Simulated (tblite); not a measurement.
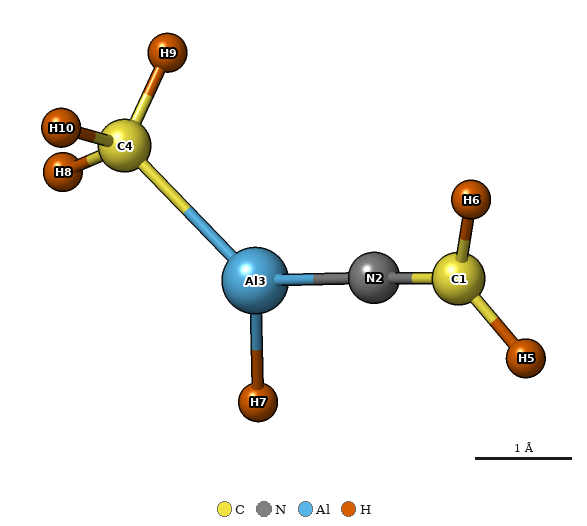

**Figure 1.** The input geometry (ball-and-stick view, seen at a tilt; atoms are numbered from 1 in the order of the input). Sticks mark near contacts. Bond lengths as drawn: Al–C 1.99 Å, Al–H 1.54 Å, Al–N 1.78 Å, C–H 1.10 Å and C–N 1.25 Å.

## Geometry relaxation of C$_{2}$H$_{6}$AlN

System: C$_{2}$H$_{6}$AlN, SMILES C=[N][AlH][CH3].
Method: GFN2-xTB, R-SCC (tblite 0.8.0).

The geometry comes from this level: GFN2-xTB.

Input file (job.py):
```python
# GFN2-xTB geometry optimisation
import json
import numpy as np
from tblite.interface import Calculator
from tblite.interface import symbols_to_numbers
from scipy.optimize import minimize

symbols = list(map(str, np.loadtxt("molecule.xyz", skiprows=2, usecols=0, dtype=str, ndmin=1)))
numbers = np.array(symbols_to_numbers(symbols))
positions = np.loadtxt("molecule.xyz", skiprows=2, usecols=(1, 2, 3), ndmin=2) / 0.52917721

calculator = Calculator("GFN2-xTB", numbers, positions, charge=0, uhf=0)
calculator.set("verbosity", 0)
calculator.set("accuracy", 0.01)
last, frames, energies, grads = [None], [], [], []

def fun(x):
    calculator.update(x.reshape(-1, 3))
    last[0] = calculator.singlepoint(last[0])
    return float(last[0].get('energy')), last[0].get('gradient').ravel()

def show(x):
    e, g = fun(x)
    frames.append(x.reshape(-1, 3).tolist())
    energies.append(e)
    grads.append(g.reshape(-1, 3).tolist())
    print(f"{len(energies) - 1:4d} {e:16.9f} {np.abs(g).max():12.3e} {np.linalg.norm(g):12.3e}")

print("step      energy/Eh       max grad     grad norm")
show(positions.ravel())
opt = minimize(fun, positions.ravel(), jac=True, method="BFGS", callback=show, options={"gtol": 3e-05, "maxiter": 500})
print("converged:", opt.success, "-", opt.message)
fun(opt.x)
wfn = last[0]
final = opt.x.reshape(-1, 3)
print("final geometry (angstrom)")
for s, p in zip(symbols, final * 0.529177210903):
    print(f"{s:<2} {p[0]:12.6f} {p[1]:12.6f} {p[2]:12.6f}")
print(f"Energy: {wfn.get('energy'):.8f} Eh")
eps = np.atleast_2d(wfn.get("orbital-energies")) * 27.211386
occ = np.atleast_2d(wfn.get("orbital-occupations"))
filled = occ.sum(axis=0) if eps.shape[0] == 1 else occ[0]
homo = np.nonzero(filled > 0.5)[0].max()
print("  MO   occupation   energy/eV")
for i in range(max(0, homo - 4), min(eps.shape[1], homo + 5)):
    print(f"{i + 1:4d} {filled[i]:10.4f} {eps[0, i]:12.4f}")
mu = wfn.get("dipole") * 2.541746
print(f"dipole: {np.linalg.norm(mu):.4f} D, components " + " ".join(f"{c:.4f}" for c in mu))
q = wfn.get("charges")
print("Charges:", " ".join(f"{s}{i + 1}={c:+.4f}" for i, (s, c) in enumerate(zip(symbols, q))))
out = {k: np.asarray(wfn.get(k)).tolist() for k in ("energy", "gradient", "charges", "dipole", "orbital-energies", "orbital-occupations")}
out.update(symbols=symbols, positions=(positions * 0.529177210903).tolist(), final=final.tolist(), frames=frames, step_energies=energies, grads=grads, success=bool(opt.success))
json.dump(out, open("results.json", "w"))
```

File molecule.xyz:
```
10

C     -0.550160     2.397650    -0.519230
N     -0.280400     1.179030    -0.537180
Al     0.102120    -0.554240    -0.608080
C      0.425360    -1.770820     0.939500
H     -0.704920     2.980780    -1.433380
H     -0.650400     2.966300     0.412600
H      0.179360    -1.118820    -2.039040
H      0.643030    -2.792070     0.609600
H     -0.435200    -1.835060     1.615680
H      1.271210    -1.452770     1.559530
```

Machine: 1 thread of Intel Xeon @ 2.50GHz (Skylake/Cascade Lake), 189 GiB of memory available, shared host.

Launch command:
```bash
python job.py
```

What the program printed:
```
step      energy/Eh       max grad     grad norm
   0    -11.294853491    2.679e-04    5.900e-04
   1    -11.294853698    1.532e-04    3.529e-04
   2    -11.294853819    1.259e-04    2.095e-04
   3    -11.294853881    1.003e-04    1.937e-04
   4    -11.294853960    7.138e-05    1.761e-04
   5    -11.294853999    5.197e-05    1.346e-04
   6    -11.294854024    4.697e-05    1.086e-04
   7    -11.294854045    5.076e-05    1.188e-04
   8    -11.294854077    5.489e-05    1.547e-04
   9    -11.294854126    7.784e-05    1.941e-04
  10    -11.294854193    9.819e-05    2.116e-04
  11    -11.294854266    8.550e-05    1.990e-04
  12    -11.294854332    8.783e-05    1.820e-04
  13    -11.294854389    7.312e-05    1.817e-04
  14    -11.294854448    8.473e-05    1.936e-04
  15    -11.294854520    1.257e-04    2.150e-04
  16    -11.294854614    1.670e-04    2.403e-04
  17    -11.294854720    1.578e-04    2.385e-04
  18    -11.294854802    9.064e-05    1.754e-04
  19    -11.294854836    3.710e-05    9.354e-05
  20    -11.294854847    2.356e-05    5.933e-05
converged: True - Optimization terminated successfully.
final geometry (angstrom)
C     -0.549806     2.396259    -0.517463
N     -0.279479     1.177524    -0.529704
Al     0.102424    -0.555418    -0.611048
C      0.424875    -1.770325     0.937746
H     -0.704580     2.976871    -1.433360
H     -0.650451     2.967675     0.412434
H      0.179343    -1.118442    -2.042983
H      0.643348    -2.793373     0.613051
H     -0.435937    -1.831561     1.613817
H      1.270264    -1.449229     1.557512
Energy: -11.29485485 Eh
  MO   occupation   energy/eV
   7     2.0000     -12.4259
   8     2.0000     -12.4013
   9     2.0000     -11.5178
  10     2.0000     -10.2178
  11     2.0000      -9.5532
  12     0.0000      -7.2681
  13     0.0000      -5.4463
  14     0.0000      -4.2712
  15     0.0000      -2.7931
dipole: 1.4084 D, components -0.0948 0.6159 1.2630
Charges: C1=+0.0724 N2=-0.2576 Al3=+0.2952 C4=-0.2098 H5=+0.0363 H6=+0.0334 H7=-0.1379 H8=+0.0562 H9=+0.0560 H10=+0.0559
```

Trajectory as extended XYZ (Å, eV, eV/Å), 10 of the 21 frames kept, from step=0 to step=20:
```
10
Properties=species:S:1:pos:R:3:forces:R:3 step=0 energy=-307.34862
C    -0.5502    2.3977   -0.5192   -0.0023   0.0094  -0.0001
N    -0.2804    1.1790   -0.5372    0.0032  -0.0138   0.0079
Al    0.1021   -0.5542   -0.6081    0.0004   0.0020  -0.0021
C     0.4254   -1.7708    0.9395   -0.0120   0.0074  -0.0053
H    -0.7049    2.9808   -1.4334   -0.0014   0.0057  -0.0010
H    -0.6504    2.9663    0.4126    0.0009  -0.0036  -0.0039
H     0.1794   -1.1188   -2.0390   -0.0002  -0.0003  -0.0023
H     0.6430   -2.7921    0.6096    0.0034  -0.0116  -0.0021
H    -0.4352   -1.8351    1.6157    0.0021   0.0018   0.0016
H     1.2712   -1.4528    1.5595    0.0060   0.0030   0.0074
10
Properties=species:S:1:pos:R:3:forces:R:3 step=2 energy=-307.34863
C    -0.5502    2.3977   -0.5192    0.0004  -0.0026  -0.0023
N    -0.2804    1.1789   -0.5370   -0.0002   0.0019   0.0065
Al    0.1021   -0.5542   -0.6081    0.0004   0.0000  -0.0032
C     0.4251   -1.7707    0.9394    0.0026  -0.0018  -0.0011
H    -0.7050    2.9809   -1.4334   -0.0008   0.0030   0.0003
H    -0.6504    2.9662    0.4125    0.0004  -0.0016  -0.0015
H     0.1794   -1.1188   -2.0391   -0.0001  -0.0003  -0.0022
H     0.6431   -2.7923    0.6096    0.0003  -0.0004   0.0009
H    -0.4352   -1.8350    1.6157   -0.0003   0.0014   0.0024
H     1.2713   -1.4527    1.5597   -0.0027   0.0005   0.0003
10
Properties=species:S:1:pos:R:3:forces:R:3 step=4 energy=-307.34863
C    -0.5502    2.3976   -0.5194   -0.0005   0.0023   0.0001
N    -0.2803    1.1789   -0.5365    0.0005  -0.0016   0.0027
Al    0.1022   -0.5542   -0.6083    0.0003  -0.0010  -0.0014
C     0.4251   -1.7707    0.9393    0.0026  -0.0030   0.0021
H    -0.7050    2.9812   -1.4334    0.0000  -0.0007   0.0004
H    -0.6503    2.9661    0.4124   -0.0001   0.0007  -0.0003
H     0.1794   -1.1188   -2.0393    0.0000  -0.0004  -0.0027
H     0.6432   -2.7925    0.6096   -0.0006   0.0028   0.0020
H    -0.4351   -1.8349    1.6159    0.0014   0.0011  -0.0008
H     1.2712   -1.4526    1.5598   -0.0037  -0.0001  -0.0022
10
Properties=species:S:1:pos:R:3:forces:R:3 step=7 energy=-307.34864
C    -0.5502    2.3976   -0.5194    0.0004  -0.0010   0.0018
N    -0.2803    1.1788   -0.5360    0.0001   0.0001   0.0002
Al    0.1022   -0.5543   -0.6086    0.0001  -0.0008   0.0000
C     0.4252   -1.7708    0.9393   -0.0016   0.0018  -0.0014
H    -0.7050    2.9812   -1.4334    0.0004  -0.0026  -0.0001
H    -0.6503    2.9661    0.4123   -0.0005   0.0024   0.0009
H     0.1794   -1.1189   -2.0396    0.0001  -0.0002  -0.0019
H     0.6432   -2.7925    0.6098    0.0002  -0.0013   0.0012
H    -0.4350   -1.8348    1.6159   -0.0004   0.0005  -0.0008
H     1.2710   -1.4526    1.5597    0.0013   0.0011   0.0001
10
Properties=species:S:1:pos:R:3:forces:R:3 step=9 energy=-307.34864
C    -0.5502    2.3976   -0.5192    0.0009  -0.0036   0.0010
N    -0.2803    1.1788   -0.5356    0.0000   0.0008   0.0005
Al    0.1023   -0.5545   -0.6088   -0.0007   0.0017  -0.0019
C     0.4251   -1.7708    0.9392   -0.0003   0.0029  -0.0036
H    -0.7050    2.9810   -1.4334    0.0005  -0.0029   0.0003
H    -0.6504    2.9664    0.4123   -0.0002   0.0014   0.0006
H     0.1794   -1.1190   -2.0401    0.0000   0.0006   0.0008
H     0.6432   -2.7925    0.6100    0.0005  -0.0032   0.0003
H    -0.4350   -1.8346    1.6158   -0.0040   0.0003   0.0011
H     1.2709   -1.4524    1.5596    0.0034   0.0021   0.0008
10
Properties=species:S:1:pos:R:3:forces:R:3 step=11 energy=-307.34864
C    -0.5501    2.3975   -0.5188    0.0004  -0.0022  -0.0003
N    -0.2802    1.1786   -0.5346    0.0003  -0.0004   0.0018
Al    0.1023   -0.5547   -0.6093   -0.0012   0.0032  -0.0036
C     0.4250   -1.7707    0.9389    0.0019   0.0002  -0.0010
H    -0.7050    2.9804   -1.4333    0.0005  -0.0027   0.0009
H    -0.6505    2.9669    0.4123    0.0005  -0.0019  -0.0008
H     0.1794   -1.1191   -2.0410   -0.0001   0.0019   0.0043
H     0.6432   -2.7927    0.6107    0.0000  -0.0012  -0.0001
H    -0.4350   -1.8341    1.6157   -0.0044   0.0008   0.0000
H     1.2707   -1.4520    1.5595    0.0021   0.0022  -0.0012
10
Properties=species:S:1:pos:R:3:forces:R:3 step=13 energy=-307.34864
C    -0.5501    2.3972   -0.5185   -0.0003   0.0009  -0.0006
N    -0.2800    1.1785   -0.5337    0.0005  -0.0014   0.0025
Al    0.1023   -0.5548   -0.6099   -0.0002   0.0000   0.0001
C     0.4250   -1.7706    0.9387    0.0005  -0.0017   0.0021
H    -0.7049    2.9797   -1.4332    0.0002  -0.0014  -0.0002
H    -0.6505    2.9673    0.4123    0.0009  -0.0038  -0.0009
H     0.1794   -1.1191   -2.0416   -0.0002   0.0020   0.0036
H     0.6433   -2.7930    0.6112   -0.0005   0.0022   0.0002
H    -0.4352   -1.8337    1.6155    0.0000   0.0018  -0.0036
H     1.2707   -1.4515    1.5593   -0.0009   0.0014  -0.0033
10
Properties=species:S:1:pos:R:3:forces:R:3 step=16 energy=-307.34865
C    -0.5500    2.3968   -0.5180    0.0003  -0.0012  -0.0003
N    -0.2798    1.1781   -0.5320    0.0000  -0.0007   0.0012
Al    0.1023   -0.5549   -0.6107    0.0015  -0.0040   0.0086
C     0.4250   -1.7705    0.9384   -0.0023   0.0021  -0.0029
H    -0.7047    2.9784   -1.4332   -0.0004   0.0010  -0.0030
H    -0.6505    2.9675    0.4123    0.0004  -0.0011   0.0022
H     0.1794   -1.1188   -2.0421   -0.0002   0.0004  -0.0017
H     0.6433   -2.7932    0.6121    0.0001   0.0007  -0.0004
H    -0.4356   -1.8329    1.6148    0.0021   0.0020  -0.0025
H     1.2706   -1.4505    1.5585   -0.0015   0.0010  -0.0013
10
Properties=species:S:1:pos:R:3:forces:R:3 step=18 energy=-307.34866
C    -0.5498    2.3964   -0.5175    0.0007  -0.0030  -0.0001
N    -0.2795    1.1776   -0.5300   -0.0003  -0.0003  -0.0007
Al    0.1024   -0.5553   -0.6111    0.0009  -0.0008   0.0047
C     0.4249   -1.7704    0.9379   -0.0004   0.0020  -0.0043
H    -0.7046    2.9771   -1.4333   -0.0002   0.0004  -0.0015
H    -0.6505    2.9676    0.4124    0.0000   0.0009   0.0021
H     0.1794   -1.1185   -2.0428   -0.0002   0.0000  -0.0018
H     0.6433   -2.7933    0.6129    0.0006  -0.0018  -0.0015
H    -0.4359   -1.8318    1.6139   -0.0006   0.0015   0.0018
H     1.2704   -1.4494    1.5576   -0.0005   0.0010   0.0013
10
Properties=species:S:1:pos:R:3:forces:R:3 step=20 energy=-307.34866
C    -0.5498    2.3963   -0.5175    0.0001  -0.0005   0.0002
N    -0.2795    1.1775   -0.5297   -0.0003  -0.0004  -0.0008
Al    0.1024   -0.5554   -0.6110    0.0003   0.0006  -0.0005
C     0.4249   -1.7703    0.9377    0.0004  -0.0007  -0.0001
H    -0.7046    2.9769   -1.4334    0.0001  -0.0007   0.0004
H    -0.6504    2.9677    0.4124    0.0001   0.0000   0.0001
H     0.1793   -1.1184   -2.0430   -0.0002   0.0005   0.0000
H     0.6433   -2.7934    0.6130    0.0003  -0.0007  -0.0011
H    -0.4359   -1.8316    1.6138    0.0000   0.0012   0.0010
H     1.2703   -1.4492    1.5575   -0.0008   0.0006   0.0007
```

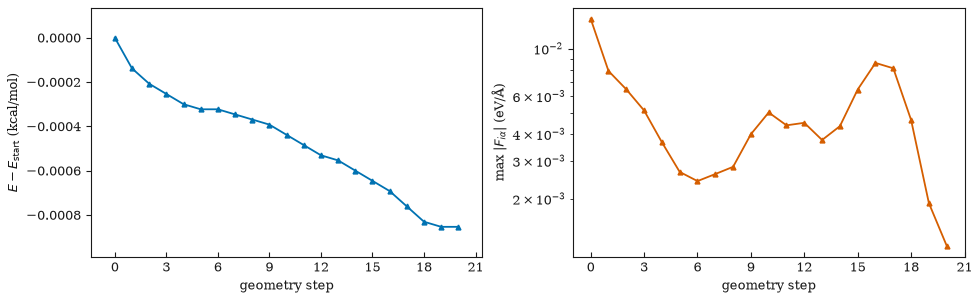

**Figure 2.** Progress of the relaxation, step by step (steps are counted from 0). N2 moves most after the best rigid fit: 0.008 Å. Largest moves by element: N 0.008 Å, H 0.004 Å, Al 0.003 Å, C 0.002 Å. The energy falls by next to nothing (0.0 kcal/mol) in 20 geometry steps. The largest force component goes from 0.014 to 0.0012 eV/Å. (Atoms are counted from 1 in the order of the input.)

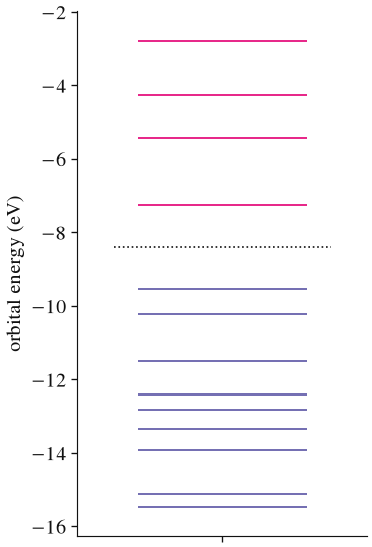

**Figure 3.** Orbital energies near the frontier; the dotted line parts filled from empty levels, and levels within 0.02 eV of each other stand side by side. Highest filled −9.55 eV, lowest empty −7.27 eV, 2.28 eV apart.

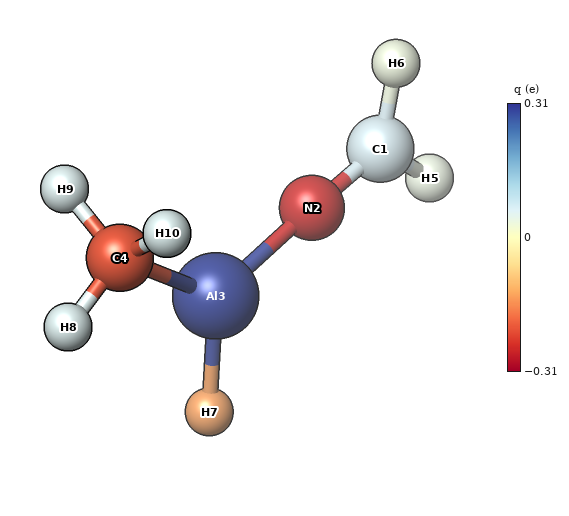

**Figure 4.** Mulliken charges, as the colour of each atom (ball-and-stick view, seen at a tilt; atoms are numbered from 1 in the order of the input). By element: C −0.21 to +0.07, N −0.26, Al +0.30 and H −0.14 to +0.06 e.

Summary:

```json
{"quantity": "outcome", "value": "converged"}
{"quantity": "total energy", "value": "−11.294855 hartree"}
{"quantity": "basis functions", "value": "27"}
{"quantity": "largest force", "value": "0.002 eV/Å"}
{"quantity": "HOMO", "value": "−9.55 eV"}
{"quantity": "LUMO", "value": "−7.27 eV"}
{"quantity": "dipole moment", "value": "1.41 D"}
{"quantity": "wall time", "value": "3.3 s"}
{"quantity": "peak memory", "value": "0.081 GiB"}
```
